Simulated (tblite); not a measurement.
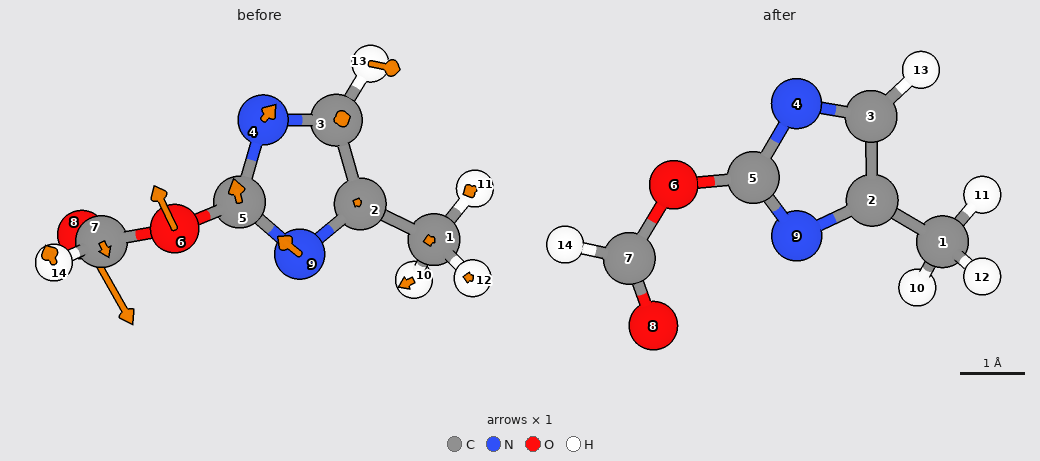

The structure of C5H5N2O2 (multiplicity 2) before (left) and after (right) a relaxation, at one scale. The orange arrows give the displacements, at their true length.

The picture is a ball-and-stick view, seen at a tilt.

Computed with tblite, GFN2-xTB geometry optimisation, gas phase. 

Summarise the run.

Answer. The atom that moves furthest after the best rigid fit is O8 (1.82 Å). By element the largest moves are O 1.82 Å, H 0.81 Å, N 0.63 Å, C 0.45 Å. Some distances before and after: C2–C3 1.389 → 1.455 Å, C5–O6 1.374 → 1.329 Å, C2–N9 1.365 → 1.326 Å, C7–O8 1.218 → 1.186 Å. Among the angles between lasting bonds that change: C5–O6–C7 112.2° → 122.8°, O8–C7–H14 120.3° → 125.6°, O6–C7–O8 133.2° → 127.9°. Groups turn about C5–O6 by about 100°, C1–C2 by about 30°. Over 119 geometry steps the energy falls by 45.6 kJ/mol. Cost: 0.68 s on 1 thread of Arm Neoverse V1 (shared host).
